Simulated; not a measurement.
**RbMnBr3: a trial structure relaxed**

Where does RbMnBr3 go from the start given, tetragonal perovskite type (P4mm, No. 99)?

Method: DFT PBE, scalar-relativistic, plane waves, PAW.

1 further run of the same task is left out (it didn't finish).

**1. Starting point**

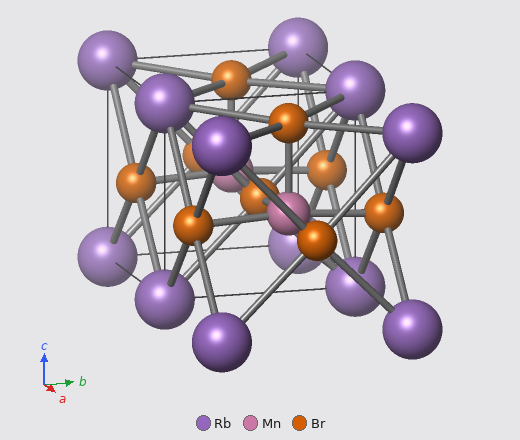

Start, viewed slightly off an axis; rubidium purple, manganese pink, bromine orange. 2×1×1 cells are drawn. Atoms on the faces are drawn again on the opposite ones.

Structure file:

```
CELL_PARAMETERS angstrom
5.24193 0.00000 0.00000
0.00000 5.24193 0.00000
0.00000 0.00000 5.30762
ATOMIC_POSITIONS crystal
Rb 0.00000 0.00000 0.00000
Mn 0.50000 0.50000 0.51500
Br 0.50000 0.50000 0.97500
Br 0.00000 0.50000 0.48500
Br 0.50000 0.00000 0.48500
```

**2. A first look at the start**

input.yaml reads:

```yaml
crystal:
  lattice:
    - [5.2419297421, 0.0, 0.0]
    - [0.0, 5.2419297421, 0.0]
    - [0.0, 0.0, 5.3076180848]
  atoms:
    - { symbol: Rb, position: [0.0, 0.0, 0.0] }
    - { symbol: Mn, position: [0.5, 0.5, 0.515], spin: 4.0 }
    - { symbol: Br, position: [0.5, 0.5, 0.975] }
    - { symbol: Br, position: [0.0, 0.5, 0.485] }
    - { symbol: Br, position: [0.5, 0.0, 0.485] }
basis:
  ecutwfc: 420
kpoints:
  mp_grid: { grid: [4, 4, 4] }
hamiltonian:
  xc: pbe
scf:
  occupations: { method: gaussian, width: 0.1 }
  lower_state_search: "off"
output:
  forces: true
  stress: true
  eigenvalues: true
  populations: true
magnetization:
  spin_polarized: true
```

Launch:

```
> dft run input.yaml --threads 1 --pin off --max-ram 2560MiB --backend cpu --events-out ev --progress --plain --runs-dir out
```

Log, shortened:

```text
Warning: RAYON_NUM_THREADS=1 ignored (pool sized by the plan → 1); use --threads N
[...]
Pseudopotentials: kind: paw
Pseudopotential: Rb, paw, valence charge 9, recommended cutoff 420 eV (normal), Rb.paw
Pseudopotential: Mn, paw, valence charge 15, recommended cutoff 420 eV (normal), Mn.paw
Pseudopotential: Br, paw, valence charge 7, recommended cutoff 420 eV (normal), Br.paw
Functional definition: PBE
[...]
Crystal: 5 atoms, lattice volume = 145.842 Å³
Basis set: ecut = 420 eV, 2865 PW (Γ), exchange–correlation on 72×72×72 points (8 copies of the dense FFT grid, shifted against one another)
Bands: 30, of which v1, the nominal top of the filled ones, is band 23 counted from 1 (22 counted from 0)
Symmetry: 8 space group operations
Space group: P4mm (ITA 99), of the structure as read, at distance tolerance 5.3e-5 Å
Magnetic group: BNS 99.163 (UNI 823), of the structure as read, at distance tolerance 5.3e-5 Å
k-points: 18 of 64 (time reversal used)
[...]
Starting moments: Σ|m| = 4 μB on 1 of 5 sites
[...]
SCF iter   1: F=—  HF=-15530.487553 eV  |F-HF|=—  |Δ(HF+E_count)|=         —  Δρ=2.46e-1 (↑6.85e-2 ↓2.46e-1)  dr2=1.77e2  dr2_m=1.16e1  M=0.616 μB ∫|m|=0.685 μB  β_m=0.30  ethr=3.10e-3  ⟨swp⟩=8.2  Hψ=5357  notcnv=0
[...]
spin=Collinear: Kerker preconditioning applied to the charge; magnetization (m = ρ↑ − ρ↓) channel mixes plain (no charge-response kernel on spin).
[...]
SCF converged after 13 iterations
Magnetization: 5.0000 μB (25.0000 up, 20.0000 down)
Absolute magnetization: 5.0012 μB (∫|ρ↑−ρ↓|, with the PAW one-centre terms)
Spin contamination: 0.0091 ħ² per cell (⟨S²⟩ above its minimum at these occupations)
Per-site moments (μB) at R_I (Å): [(0.0021561674293794383, 1.51539360816929), (4.2530374022372115, 1.0071205315907998), (0.07207709762832977, 1.0071205315907998), (0.0745476994107954, 1.0831413173913904), (0.07454769941079428, 1.0831413173913904)]
Free energy (F): -15521.416176 eV
[...]
E sigma→0 (E₀):  -15521.416176 eV
Entropy (-TS):   -0.000000 eV (-0.000 meV/atom)
Fermi energy:    5.909812 eV
[...]
--- Forces (eV/Å), atoms counted from 1 ---
  atom   1  Rb    -0.00000000     0.00000000    -0.03792141
  atom   2  Mn     0.00000000     0.00000000    -0.52280743
  atom   3  Br     0.00000000     0.00000000     0.79191085
  atom   4  Br     0.00000000     0.00000000    -0.11559279
  atom   5  Br    -0.00000000     0.00000000    -0.11559279
[...]
--- Stress (GPa, compression-positive) ---
        2.506414       0.000000      -0.000000
        0.000000       2.506414       0.000000
       -0.000000       0.000000       3.436283
  P = ⅓ Tr σ = 2.8164 GPa (28.164 kbar)
--- Band table (eV; the first three rows and the last of 36) ---
[...]
--- Löwdin populations: 5 sites ---
  site symbol       q [e]    m [muB]
     0     Rb      8.3031     0.0046
     1     Mn     13.9592     4.5821
     2     Br      7.5069     0.1326
     3     Br      7.5181     0.1163
     4     Br      7.5181     0.1163
  spilling = 0.004326 (of n_electrons = 45.000000)
```

Run time: 25 s. Hardware: 1 thread of Arm Neoverse V1, shared host; peak memory 0.41 GiB.

Site by site:

| atom | moment in the atom's sphere (μB) | Löwdin electrons |
| --- | --- | --- |
| Rb1 | 0.00 | 8.30 |
| Mn2 | 4.25 | 13.96 |
| Br3 | 0.07 | 7.51 |
| Br4 | 0.07 | 7.52 |
| Br5 | 0.07 | 7.52 |

The Löwdin counts miss 0.19 of the 45 electrons, which the atomic orbitals do not span, so they are no charges.

From the probe: pressure 2.8 GPa, largest force 0.79 eV/Å, gap on this mesh 0.67 eV. Stress or forces are large, so a loose relaxation on a coarse mesh comes first.

**3. Rough relaxation on the coarse mesh**

input.yaml, as its differences from that of step 2:

```diff
@@ -7,3 +7,3 @@
     - { symbol: Rb, position: [0.0, 0.0, 0.0] }
-    - { symbol: Mn, position: [0.5, 0.5, 0.515], spin: 4.0 }
+    - { symbol: Mn, position: [0.5, 0.5, 0.515], spin: 4.68 }
     - { symbol: Br, position: [0.5, 0.5, 0.975] }
@@ -27 +27,6 @@
   spin_polarized: true
+relax:
+  adjacent_minimum: "off"
+  f_tol: 0.04
+  max_steps: 70
+  cell: { stress_tol: 0.4 }
```

Launch:

```
> dft run input.yaml --threads 1 --pin off --max-ram 2560MiB --backend cpu --events-out ev --progress --plain --runs-dir out
```

Log:

```text
Warning: RAYON_NUM_THREADS=1 ignored (pool sized by the plan → 1); use --threads N
Engine: dft, aarch64-unknown-linux-gnu
[... 5 set-up lines as earlier in the session ...]
  parameter kappa = 0.804
  parameter beta = 0.06672455060314922
  exchange = pbe_x(kappa = kappa, mu = beta*pi^2/3)
  correlation = pbe_c(beta = beta)
Crystal: 5 atoms, lattice volume = 145.842 Å³
Basis set: ecut = 420 eV, 2865 PW (Γ), exchange–correlation on 72×72×72 points (8 copies of the dense FFT grid, shifted against one another)
Bands: 30, of which v1, the nominal top of the filled ones, is band 23 counted from 1 (22 counted from 0)
[... 2 set-up lines as earlier in the session ...]
Magnetic group: BNS 99.163 (UNI 823), of the structure as read, at distance tolerance 5.3e-5 Å
k-points: 18 of 64 (time reversal used)
Non-local potential: Rb, projectors of the file, l = 0: 3, l = 1: 2, l = 2: 2
Non-local potential: Mn, projectors of the file, l = 0: 3, l = 1: 2, l = 2: 3, l = 3: 1
Non-local potential: Br, projectors of the file, l = 0: 2, l = 1: 2, l = 2: 2
PAW form: soft (Blöchl's): semilocal exchange-correlation on the pseudo side does not see the compensation charge
PAW one-centre angular grid: Rb, 110 points (default); XC on 64 Gauss nodes
PAW one-centre angular grid: Mn, 590 points (default); XC on 64 Gauss nodes
PAW one-centre angular grid: Br, 110 points (default); XC on 64 Gauss nodes
Initial density: superposition of atomic densities (chi_scale 0.1, normalization cell, long waves kept (reshape's long-wave potential 0.00 eV rms))
Starting moments: Σ|m| = 4.68 μB on 1 of 5 sites
Initial wavefunctions: pseudopotential atomic-orbital guess
Functional: x = pbe(κ = 0.804, μ = 0.2195149727645171), c = pbe(β = 0.06672455060314922)
SCF iter   1: F=—  HF=-15529.160586 eV  |F-HF|=—  |Δ(HF+E_count)|=         —  Δρ=2.51e-1 (↑5.36e-2 ↓2.51e-1)  dr2=1.63e2  dr2_m=1.46e1  M=1.006 μB ∫|m|=1.027 μB  β_m=0.30  ethr=3.10e-3  ⟨swp⟩=8.3  Hψ=5370  notcnv=0
preconditioner: auto → Kerker (q_TF=auto, 2.243 Å⁻¹)  [metal: Δε(μ)=0.006 eV  Ē_g=10.178 eV  σ=0.100 eV  W_gap=0.03  n_scr=26 (ndim 8)  ℏωp=18.2 eV  f_vac=0.000  D(μ)=10.05/eV (n_scr^D=92)]
spin=Collinear: Kerker preconditioning applied to the charge; magnetization (m = ρ↑ − ρ↓) channel mixes plain (no charge-response kernel on spin).
SCF iter   2: F=—  HF=-15525.592169 eV  |F-HF|=—  |Δ(HF+E_count)|=    3.57e0  Δρ=8.19e-2 (↑8.19e-2 ↓4.22e-2)  dr2=1.70e1  dr2_m=5.91e-1  M=4.816 μB ∫|m|=4.826 μB  β_m=0.30  ethr=3.10e-3  ⟨swp⟩=5.2  Hψ=3255  notcnv=0  defer=53
SCF iter   3: F=—  HF=-15522.330192 eV  |F-HF|=—  |Δ(HF+E_count)|=    3.26e0  Δρ=2.95e-2 (↑2.40e-2 ↓2.95e-2)  dr2=3.49e0  dr2_m=3.65e-2  M=5.000 μB ∫|m|=5.001 μB  β_m=0.30  ethr=3.10e-3  ⟨swp⟩=3.8  Hψ=2702  notcnv=0  defer=62
Mixer restart at iter 3: flushing history
spin-set hold released at iteration 3 (the charge has settled, or the pull on large starting moments outlasts its swing): the magnetisation degrees of freedom join the quasi-Newton model from the next iteration; the mixer history was flushed
SCF iter   4: F=—  HF=-15521.616035 eV  |F-HF|=—  |Δ(HF+E_count)|=   7.14e-1  Δρ=1.76e-2 (↑6.20e-3 ↓1.76e-2)  dr2=8.34e-1  dr2_m=1.02e-1  M=5.000 μB ∫|m|=5.001 μB  β_m=0.39  ethr=3.10e-3  ⟨swp⟩=2.8  Hψ=2390  notcnv=0  defer=81
SCF iter   5: F=—  HF=-15521.505665 eV  |F-HF|=—  |Δ(HF+E_count)|=   1.10e-1  Δρ=7.40e-3 (↑6.24e-3 ↓7.40e-3)  dr2=2.68e-1  dr2_m=4.27e-2  M=5.000 μB ∫|m|=5.001 μB  β_m=0.66  ethr=1.85e-3  ⟨swp⟩=2.8  Hψ=1636  notcnv=0  defer=86
SCF iter   6: F=—  HF=-15521.435784 eV  |F-HF|=—  |Δ(HF+E_count)|=   6.99e-2  Δρ=1.65e-3 (↑1.65e-3 ↓1.63e-3)  dr2=5.46e-2  dr2_m=3.50e-5  M=5.000 μB ∫|m|=5.002 μB  β_m=0.83  ethr=5.94e-4  ⟨swp⟩=2.8  Hψ=1984  notcnv=0  defer=87
SCF iter   7: F=—  HF=-15521.418066 eV  |F-HF|=—  |Δ(HF+E_count)|=   1.77e-2  Δρ=1.42e-3 (↑6.27e-4 ↓1.42e-3)  dr2=8.68e-3  dr2_m=6.46e-4  M=5.000 μB ∫|m|=5.002 μB  β_m=0.91  ethr=1.21e-4  ⟨swp⟩=2.6  Hψ=1751  notcnv=0  defer=87
SCF iter   8: F=—  HF=-15521.416090 eV  |F-HF|=—  |Δ(HF+E_count)|=   1.98e-3  Δρ=5.69e-4 (↑5.69e-4 ↓2.52e-4)  dr2=1.22e-3  dr2_m=7.43e-5  M=5.000 μB ∫|m|=5.002 μB  β_m=0.96  ethr=1.93e-5  ⟨swp⟩=2.1  Hψ=1721  notcnv=0  defer=87
SCF iter   9: F=—  HF=-15521.416027 eV  |F-HF|=—  |Δ(HF+E_count)|=   6.29e-5  Δρ=2.20e-4 (↑2.20e-4 ↓1.19e-4)  dr2=9.69e-5  dr2_m=2.68e-5  M=5.000 μB ∫|m|=5.002 μB  β_m=0.98  ethr=2.72e-6  ⟨swp⟩=2.1  Hψ=1530  notcnv=0  defer=87
SCF iter  10: F=—  HF=-15521.416165 eV  |F-HF|=—  |Δ(HF+E_count)|=   1.38e-4  Δρ=2.88e-5 (↑2.88e-5 ↓2.41e-5)  dr2=5.43e-6  dr2_m=1.00e-7  M=5.000 μB ∫|m|=5.002 μB  β_m=0.99  ethr=2.15e-7  ⟨swp⟩=2.0  Hψ=1557  notcnv=0  defer=87
SCF iter  11: F=—  HF=-15521.416175 eV  |F-HF|=—  |Δ(HF+E_count)|=   9.54e-6  Δρ=1.61e-5 (↑1.61e-5 ↓8.80e-6)  dr2=7.27e-7  dr2_m=1.14e-7  M=5.000 μB ∫|m|=5.002 μB  β_m=0.99  ethr=1.21e-8  ⟨swp⟩=2.0  Hψ=1580  notcnv=0  defer=87
SCF iter  12: F=—  HF=-15521.416176 eV  |F-HF|=—  |Δ(HF+E_count)|=   1.30e-6  Δρ=5.25e-6 (↑5.25e-6 ↓4.11e-6)  dr2=1.48e-7  dr2_m=2.62e-9  M=5.000 μB ∫|m|=5.002 μB  β_m=1.00  ethr=1.62e-9  ⟨swp⟩=2.0  Hψ=1741  notcnv=0  defer=87
SCF iter  13: F=-15521.416176 eV  HF=-15521.416176 eV  |F-HF|=5.52e-9  |Δ(HF+E_count)|=   7.67e-8  Δρ=9.43e-7 (↑9.43e-7 ↓9.04e-7)  dr2=6.87e-9  dr2_m=1.38e-10  M=5.000 μB ∫|m|=5.002 μB  ethr=2.22e-10  ⟨swp⟩=12.5  Hψ=5565  notcnv=0
SCF 1 converged in 13 iterations: F = -15521.416176 eV  dr2 = 6.87e-9
relax step   1: F+E_penalty+E_count = -15521.41617607 eV  Δ(F+E_penalty+E_count) = +0.000e0 eV  max|allowed force component| = 7.919e-1 eV/Å  Δτ_max = 0.0000 Å  P = +2.816 GPa  Ω = 145.842 Å³  (13 SCF iters, dr2 threshold 1.00e-7 eV, accepted)
[... 16 lines left out ...]
relax step   2: F+E_penalty+E_count = -15521.52847027 eV  Δ(F+E_penalty+E_count) = -1.123e-1 eV  max|allowed force component| = 1.387e-1 eV/Å  Δτ_max = 0.1037 Å  P = +0.559 GPa  Ω = 154.537 Å³  energy of the carried Pulay correction = -8.961e-4 eV  (7 SCF iters, dr2 threshold 5.00e-7 eV, accepted)
[... 12 lines left out ...]
relax step   3: F+E_penalty+E_count = -15521.53940483 eV  Δ(F+E_penalty+E_count) = -1.093e-2 eV  max|allowed force component| = 1.105e-1 eV/Å  Δτ_max = 0.0397 Å  P = +0.008 GPa  Ω = 158.043 Å³  energy of the carried Pulay correction = -1.243e-3 eV  (6 SCF iters, dr2 threshold 5.00e-7 eV, accepted)
[... 13 lines left out ...]
relax step   4: F+E_penalty+E_count = -15521.54703277 eV  Δ(F+E_penalty+E_count) = -7.628e-3 eV  max|allowed force component| = 2.542e-2 eV/Å  Δτ_max = 0.1026 Å  P = +0.012 GPa  Ω = 157.053 Å³  energy of the carried Pulay correction = -1.146e-3 eV  (7 SCF iters, dr2 threshold 5.00e-7 eV, accepted)
[... 14 lines left out ...]
relax step   5: F+E_penalty+E_count = -15521.54704630 eV  Δ(F+E_penalty+E_count) = -1.353e-5 eV  max|allowed force component| = 3.532e-2 eV/Å  Δτ_max = 0.0607 Å  P = +0.090 GPa  Ω = 156.557 Å³  energy of the carried Pulay correction = -1.097e-3 eV  (8 SCF iters, accepted)
[... 11 lines left out ...]
relax step   6: F+E_penalty+E_count = -15521.54795126 eV  Δ(F+E_penalty+E_count) = -9.050e-4 eV  max|allowed force component| = 3.531e-2 eV/Å  Δτ_max = 0.0000 Å  P = +0.085 GPa  Ω = 156.557 Å³  stress off target by 2.24e-1 GPa  SCF on the basis re-selected at this cell (its energy is not comparable with the rows above)  (5 SCF iters)
basis re-selected at this cell: Δ(F+E_penalty+E_count) = -9.050e-4 eV, ΔP = -0.005 GPa vs the last step (what re-selecting the basis moved, of the pressure what is left beyond the Pulay correction that the steps carried, after the strain that the cell walked since its last selection, with what the two solves' SCF thresholds leave and, on support functions, any second-order correction that the steps lacked; it is no measure of the basis error at this ecutwfc). The dense FFT grid was sized anew with the basis: this SCF ran on 40×40×36 points, the steps before it on 36×36×36, so part of this shift can come from that change (see relax.cell in the input reference). This SCF's stress stands 2.24e-1 GPa from its target on what of the cell is left free (relax.cell.stress_tol is 4.00e-1 GPa) and its largest allowed force component is 3.53e-2 eV/Å (relax.f_tol is 4.00e-2 eV/Å): within both
SCF converged after 5 iterations
Magnetization: 5.0000 μB (25.0000 up, 20.0000 down)
Absolute magnetization: 5.0002 μB (∫|ρ↑−ρ↓|, with the PAW one-centre terms)
Spin contamination: 0.0098 ħ² per cell (⟨S²⟩ above its minimum at these occupations)
Per-site moments (μB) at R_I (Å): [(0.0013712441442414022, 1.5675412391321686), (4.428965193785743, 1.0965405406199056), (0.06625122316462244, 1.0965405406199056), (0.06623860274998697, 1.1142435911117055), (0.06623860274998743, 1.1142435911117055)]
Free energy (F): -15521.547951 eV
Harris-Foulkes:  -15521.547951 eV  (|F-HF|=5.82e-11)
Internal energy: -15521.547951 eV  (E = F + TS)
E sigma→0 (E₀):  -15521.547951 eV
Fermi energy:    4.951030 eV
--- Per-component energies (eV) ---
  E_band       = -516.031069
  E_kinetic    = 890.942369
  E_local      = -4406.416926  (includes V_loc(G=0)·N_el)
  E_nonlocal   = 637.927896
  E_hartree    = 1666.677627
  E_xc         = -1034.715555
  E_vxc        = -588.911017  (∫ρ·V_xc dr)
  E_paw        = -10666.143989  (= ΣΔE_a)
  E_vpaw       = -382.928219  (= ΣTr[D̂ρ^β])
  E_aug_tail   = -0.000011  (compensation charges beyond the density's cutoff)
  E_ewald      = -2609.819361
  E_smearing   = -0.000000  (= −TS)
  E_closure    = 0.000000  (closes the sum)
  Σ components = -15521.547951   (vs F -15521.547951, Δ=0.00e0)
--- Forces (eV/Å), atoms counted from 1 ---
  atom   1  Rb     0.00000000     0.00000000     0.00188194
  atom   2  Mn     0.00000000     0.00000000     0.02453223
  atom   3  Br     0.00000000    -0.00000000    -0.03531287
  atom   4  Br    -0.00000000    -0.00000000     0.00444919
  atom   5  Br    -0.00000000     0.00000000     0.00444919
  max |Σ_I F_I| component: 3.23e-7 eV/Å
--- Stress (GPa, compression-positive) ---
        0.016172       0.000000      -0.000000
        0.000000       0.016172       0.000000
       -0.000000       0.000000       0.223798
  P = ⅓ Tr σ = 0.0854 GPa (0.854 kbar)
--- Band table (eV; the first three rows and the last of 36) ---
  k-point 0 ↑: bands = ["-77.3513", "-46.1036", "-46.1036", "-46.1008", "-21.9741", "-10.5799", "-9.9515", "-9.9333", "-6.0619", "-6.0619", "-6.0603", "0.2233", "0.2417", "0.2417", "1.4907", "1.4907", "1.4953", "1.7374", "1.7419", "2.3189", "2.3189", "2.3310", "2.6521", "2.6552", "2.6552", "5.3769", "7.7113", "9.1441", "9.1620", "10.1844"]
[... 3 lines left out ...]
--- Relaxed structure (5 steps of the walk, 5 accepted, 1 SCFs on fresh bases) ---
  F+E_penalty+E_count = -15521.54795126 eV   max|allowed force component| = 3.531e-2 eV/Å   (the final SCF, on the basis selected at the relaxed cell)
  cell:  # Å, volume = 156.5571 Å³
    - [5.402184027289234, -7.671806736528233e-34, -3.0687226946112933e-33]
    - [-7.671806736528233e-34, 5.402184027289234, 0.0]
    - [-3.1071778662622844e-33, 0.0, 5.36455785931849]
  atoms:
    - { symbol: Rb, position: [7.164467240742856e-35, -2.316400915260613e-84, -0.00850810139150306] }
    - { symbol: Mn, position: [0.5, 0.5, 0.4887933392720007] }
    - { symbol: Br, position: [0.5, 0.5, 0.9932669290469827] }
    - { symbol: Br, position: [-2.314674031624616e-34, 0.5, 0.4932239165362598] }
    - { symbol: Br, position: [0.5, -1.0691058840368783e-50, 0.4932239165362598] }
--- Löwdin populations: 5 sites ---
  site symbol       q [e]    m [muB]
     0     Rb      8.2957     0.0038
     1     Mn     13.9145     4.6514
     2     Br      7.5315     0.1035
     3     Br      7.5378     0.1006
     4     Br      7.5378     0.1006
  spilling = 0.004061 (of n_electrons = 45.000000)
```

It took 1.8 min on 1 thread of Arm Neoverse V1, shared host; peak memory 0.44 GiB.

The steps of the relaxation:

| step | E - E(step 1) (eV/cell) | largest force component (eV/Å) | pressure (GPa) | volume (Å³) |
| --- | --- | --- | --- | --- |
| 1 | 0.0000 | 0.7919 | 2.82 | 145.84 |
| 2 | -0.1123 | 0.1387 | 0.56 | 154.54 |
| 3 | -0.1232 | 0.1105 | 0.01 | 158.04 |
| 4 | -0.1309 | 0.0254 | 0.01 | 157.05 |
| 5 | -0.1309 | 0.0353 | 0.09 | 156.56 |
| 6 | -0.1318 | 0.0353 | 0.09 | 156.56 |

Step 1 is the start. Step 6 repeats the geometry before it on a plane-wave basis chosen anew for that cell, so its energy need not be comparable with the rows above.

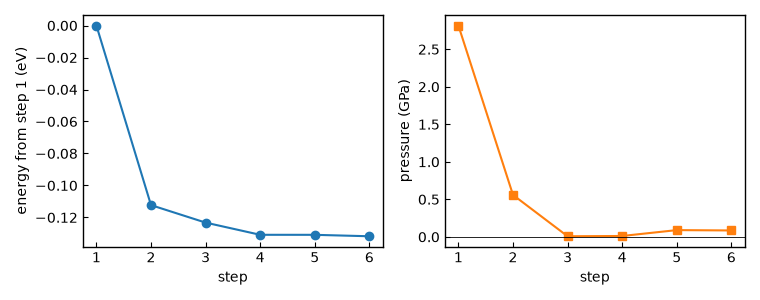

Energy and pressure along the relaxation.

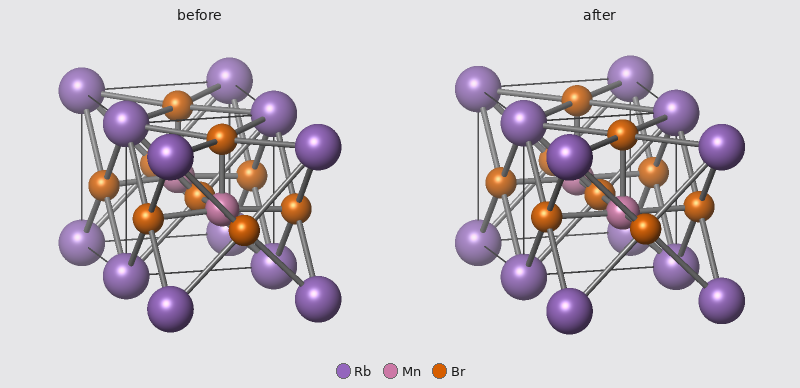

The structure before (left) and after (right) the relaxation, drawn at the same scale.

|  | before | after | change |
| --- | --- | --- | --- |
| a (Å) | 5.242 | 5.402 | +3.1 % |
| b (Å) | 5.242 | 5.402 | +3.1 % |
| c (Å) | 5.308 | 5.365 | +1.1 % |
| volume (Å³/atom) | 29.17 | 31.31 | +7.3 % |
| shortest distance (Å) | 2.442 | 2.658 | +8.9 % |
| space group (0.01 Å) | P4mm | P4mm | same |

The run keeps the 8 symmetry operations of the start, so it could not have lowered the symmetry.

By site:

| atom | moment in the atom's sphere (μB) | Löwdin electrons |
| --- | --- | --- |
| Rb1 | 0.00 | 8.30 |
| Mn2 | 4.43 | 13.91 |
| Br3 | 0.07 | 7.53 |
| Br4 | 0.07 | 7.54 |
| Br5 | 0.07 | 7.54 |

The Löwdin counts miss 0.18 of the 45 electrons, which the atomic orbitals do not span, so they are no charges.

(Part 1 of 2 ends here.)
